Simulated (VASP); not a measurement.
# Ni under a change of volume

Wanted: the elastic response of Ni to a change of volume, with a fit that predicts a row left out.

Main program and level: VASP 6.6.1; PBEsol, spin-polarised from a ferromagnetic start (one magnetic atom a cell); plane waves and PAW (Ni), in the first sound run; inputs show where later runs differ.

## (1) The starting structure

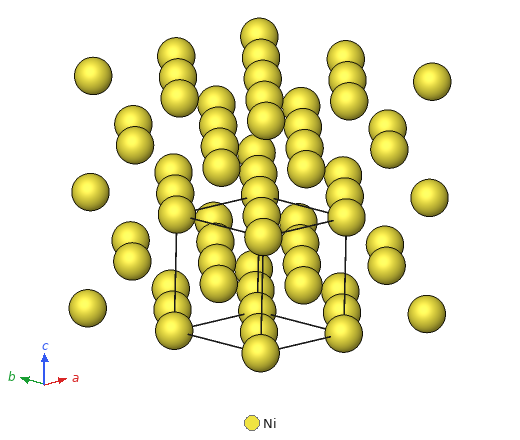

Start, viewed from a free direction; nickel yellow. 2×2×2 cells are drawn. This picture shows the conventional cell, with its axes. Some periodic images of atoms are drawn too.

## (2) Relax the crystal, PBEsol

The series starts from the cell that this level prefers, so that zero strain is near zero stress.

This step took 2 runs in a row; the last is shown.

Level: PBEsol, spin-polarised from a ferromagnetic start (one magnetic atom a cell); plane waves and PAW (Ni).

INCAR reads:

```
SYSTEM = Ni
PREC = Accurate
ENCUT = 450
EDIFF = 1E-07
NELM = 120
ISMEAR = 1
SIGMA = 0.15
LREAL = .FALSE.
ALGO = Normal
GGA = PS
NBANDS = 12
ISPIN = 2
MAGMOM = 1.6
LASPH = .TRUE.
LMAXMIX = 4
LORBIT = 11
LWAVE = .FALSE.
LCHARG = .FALSE.
KPAR = 8
IBRION = 2
NSW = 40
ISIF = 3
EDIFFG = -0.005
POTIM = 0.4
```

POSCAR reads:

```
Ni
1.0
    0.0000000000      1.7310045154      1.7310045154
    1.7310045154      0.0000000000      1.7310045154
    1.7310045154      1.7310045154      0.0000000000
Ni
1
Direct
    0.0000000000      0.0000000000      0.0000000000
```

KPOINTS reads:

```
Automatic mesh
0
Gamma
29 29 29
0 0 0
```

Potentials, in the order of the species: Ni (PBE family, release 64).

Command:

```console
$ mpirun -np 8 vasp_std
```

Log:

```text
[banner, memory and clock lines left out]
running    8 mpi-ranks, on    1 nodes
[...]
|                                                                             |
|           W    W    AA    RRRRR   N    N  II  N    N   GGGG   !!!           |
|           W    W   A  A   R    R  NN   N  II  NN   N  G    G  !!!           |
|           W    W  A    A  R    R  N N  N  II  N N  N  G       !!!           |
|           W WW W  AAAAAA  RRRRR   N  N N  II  N  N N  G  GGG   !            |
|           WW  WW  A    A  R   R   N   NN  II  N   NN  G    G                |
|           W    W  A    A  R    R  N    N  II  N    N   GGGG   !!!           |
|                                                                             |
|     For optimal performance we recommend to set                             |
|       NCORE = 2 up to number-of-cores-per-socket                            |
|     NCORE specifies how many cores store one orbital (NPAR=cpu/NCORE).      |
|     This setting can greatly improve the performance of VASP for DFT.       |
[...]
DAV:   3    -0.613501191908E+01    0.33034E-04   -0.21698E-04 41460   0.192E-01    0.142E-02
DAV:   4    -0.613500982195E+01    0.20971E-05   -0.14993E-06 37720   0.900E-03    0.822E-03
DAV:   5    -0.613500948837E+01    0.33358E-06   -0.54898E-07 39548   0.463E-03    0.158E-03
DAV:   6    -0.613500942523E+01    0.63138E-07   -0.29457E-08 18024   0.138E-03
   2 F= -.61350094E+01 E0= -.61347827E+01  d E =-.148886E-05  mag=     0.6220
 trial-energy change:   -0.000001  1 .order   -0.000001   -0.000005    0.000004
 step:   0.6828(harm=  0.5675)  dis= 0.00000  next Energy=    -6.135010 (dE=-0.212E-05)
[...]
N       E                     dE             d eps       ncg     rms          rms(c)
DAV:   1    -0.613502146427E+01   -0.11976E-04   -0.14984E-04 41660   0.174E-01    0.286E-02
DAV:   2    -0.613501342695E+01    0.80373E-05   -0.14955E-04 41884   0.151E-01    0.153E-02
DAV:   3    -0.613501014045E+01    0.32865E-05   -0.21905E-05 41388   0.610E-02    0.453E-03
DAV:   4    -0.613500990102E+01    0.23943E-06   -0.14889E-07 29772   0.287E-03    0.262E-03
DAV:   5    -0.613500986443E+01    0.36586E-07   -0.57507E-08 17460   0.149E-03
   3 F= -.61350099E+01 E0= -.61347837E+01  d E =-.192805E-05  mag=     0.6221
[...]
reached required accuracy - stopping structural energy minimisation
```

Elapsed: 23 s, on 8 MPI ranks of Intel Xeon 6975P-C (Granite Rapids), shared host; peak memory 1.7 GiB; 2.4 min of CPU time.

Lines that name or quote the potential files are left out of all logs, and their timing lines are given in words.

Parts of OUTCAR (step 2):

```text
  Total        0.0016854      0.0016854      0.0016854      0.0000000      0.0000000     -0.0000000
  in kB        0.2604535      0.2604535      0.2604535      0.0000000      0.0000000     -0.0000000
  external PRESSURE =       0.2604535 kB  Pullay stress =       0.0000000 kB

 POSITION                                       TOTAL-FORCE (eV/Angst)
 -----------------------------------------------------------------------------------
      0.00000      0.00000     -0.00000         0.000000     -0.000000     -0.000000
 -----------------------------------------------------------------------------------
    total drift:                                0.000000      0.000000     -0.000000

  FREE ENERGIE OF THE ION-ELECTRON SYSTEM (eV)
  ---------------------------------------------------
  free  energy   TOTEN  =        -6.1350098644 eV

  energy  without entropy=       -6.1343314839  energy(sigma->0) =       -6.13478374

 reached required accuracy - stopping structural energy minimisation

 magnetization (x)
# of ion       s       p       d       tot
------------------------------------------
    1       -0.006  -0.024   0.658   0.627

[... 3 further parts left out ...]
[key lines of the parts left out:]
E-fermi :   9.8898
```

Numbers from this step:

- energy(sigma→0) of the program: -6.1348 eV
- stress, compression positive: xx, yy, zz 0.03, 0.03, 0.03 GPa
- volume: 10.368 Å³
- ionic steps: 3

## (3) Relax at fixed volume, PBEsol

One member in full: the volume is scaled by 1.02, and the cell is held.

Level: PBEsol, spin-polarised from a ferromagnetic start (one magnetic atom a cell); plane waves and PAW (Ni).

INCAR, as its differences from that of step 2:

```diff
@@ -18,7 +18,8 @@
 LCHARG = .FALSE.
-KPAR = 8
+KPAR = 2
 IBRION = 2
 NSW = 40
-ISIF = 3
-EDIFFG = -0.005
+ISIF = 2
+EDIFFG = -0.004
 POTIM = 0.4
+MAXMIX = 40
```

POSCAR reads:

```
Ni
1.0
    0.0000000000      1.7421546295      1.7421546295
    1.7421546295      0.0000000000      1.7421546295
    1.7421546295      1.7421546295      0.0000000000
Ni
1
Direct
    0.0000000000      0.0000000000      0.0000000000
```

KPOINTS is that of step 2.

Command:

```console
$ mpirun -np 2 vasp_std
```

Log:

```text
[banner, memory and clock lines left out]
running    2 mpi-ranks, on    1 nodes
[...]
[... a notice as in an earlier step ...]

 LDA part: xc-table for (Slater+PW92), standard interpolation
 POSCAR, INCAR and KPOINTS ok, starting setup
[...]
entering main loop
       N       E                     dE             d eps       ncg     rms          rms(c)
DAV:   1     0.275040226441E+02    0.27504E+02   -0.41293E+03 34220   0.968E+02
DAV:   2    -0.629956388061E+01   -0.33804E+02   -0.31666E+02 34908   0.162E+02
DAV:   3    -0.726247722530E+01   -0.96291E+00   -0.95769E+00 37504   0.306E+01
DAV:   4    -0.726967744688E+01   -0.72002E-02   -0.71987E-02 37680   0.235E+00
[...]
DAV:  12    -0.613244328154E+01   -0.13803E-05   -0.74220E-06 49136   0.167E-02    0.901E-03
DAV:  13    -0.613244278782E+01    0.49372E-06   -0.86788E-08 25928   0.363E-03    0.204E-03
DAV:  14    -0.613244279430E+01   -0.64747E-08   -0.23991E-08 18636   0.207E-03
   1 F= -.61324428E+01 E0= -.61322575E+01  d E =-.613244E+01  mag=     0.6292
[...]
reached required accuracy - stopping structural energy minimisation
```

The job ended after 40 s (2 MPI ranks; peak memory 0.42 GiB).

From OUTCAR (step 3):

```text
  Total       -0.2824384     -0.2824384     -0.2824384     -0.0000000     -0.0000000      0.0000000
  in kB      -42.7901888    -42.7901888    -42.7901888     -0.0000000     -0.0000000      0.0000000
  external PRESSURE =     -42.7901888 kB  Pullay stress =       0.0000000 kB

 POSITION                                       TOTAL-FORCE (eV/Angst)
 -----------------------------------------------------------------------------------
      0.00000      0.00000      0.00000         0.000000      0.000000      0.000000
 -----------------------------------------------------------------------------------
    total drift:                                0.000000     -0.000000      0.000000

  FREE ENERGIE OF THE ION-ELECTRON SYSTEM (eV)
  ---------------------------------------------------
  free  energy   TOTEN  =        -6.1324427943 eV

  energy  without entropy=       -6.1318868690  energy(sigma->0) =       -6.13225749

 magnetization (x)
# of ion       s       p       d       tot
------------------------------------------
    1       -0.006  -0.024   0.666   0.636

[... 2 parts as in an earlier step ...]

[... 2 further parts left out ...]
[key lines of the parts left out:]
E-fermi :   9.5991
```

This run gave:

- energy(sigma→0) of the program: -6.1323 eV
- stress, compression positive: xx, yy, zz -4.28, -4.28, -4.28 GPa
- ionic steps: 1

## (4) All members

The other members went through these steps as far as the tables show, with the same cutoff and, step by step, the same mesh; 9 runs are not shown. The session took 0.32 core hours (wall time by ranks) on a shared machine.

```
volume over the relaxed volume  volume (Å³/atom)  pressure (GPa)  energy above the unstrained row (meV/atom)
                         0.940             9.746          16.337                                      30.730
                         0.960             9.953          10.254                                      13.344
                         0.980            10.161           4.841                                       3.370
                         0.990            10.264           2.359                                       0.904
                             1            10.368           0.016                                       0.000
                         1.010            10.472          -2.193                                       0.562
                         1.020            10.575          -4.279                                       2.516
                         1.040            10.783               ?                                           ?
                         1.060            10.990         -11.509                                      22.747
```

## (5) A fit to the known rows

Fitting a cubic to the 8 known rows (u: logarithm of the volume ratio) gives pressure = − 652.1 u³ + 546.6 u² − 227.4 u + 0.01645 in GPa; the residuals are 0.0011 GPa r.m.s.

At u = 0.03922 this predicts -8.102 GPa.

## (6) Prediction against calculation

The calculation gives -8.106 GPa, so the prediction is 0.004 GPa too high.

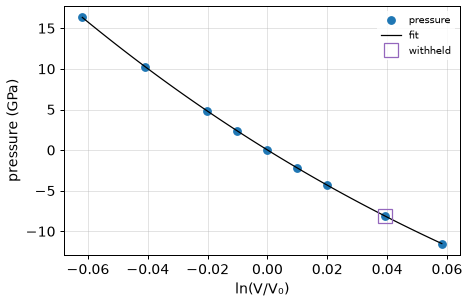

The rows, the fit and the withheld row.

A cubic of the pressure in ln(V/V₀) through all rows has the slope −B at V₀: B = 227 GPa, and its curvature gives B′ = 4.8.

## (7) Summary of results

| Item | Value |
| --- | --- |
| error of the predicted pressure | 0.004 GPa |
| bulk modulus | 227 GPa |

**Reading.** The slope of the energy gives 0.24 GPa at the relaxed volume where the pressure column has 0.02 GPa, a mark of the finite basis or of the smearing. These are static values: temperature and zero-point motion are left out. In a metal the slopes also depend on mesh and smearing, which were held through the series.

[Lines on the potential files, build, host, timing and source positions are cut from VASP's logs without a mark.]

[Logs are printed without paths, hosts, clocks, repeated set-up lines and the standing remarks that a program may print on its own settings, such as how far it seeks lower states.]

[Hosts, paths, dates, database ids (printed as entryN), source tags and the programs' standing remarks are cut or masked in the printed files.]

[In band tables of VASP the shares of atoms and orbitals are scaled to a sum of 1 inside the atoms' spheres.]
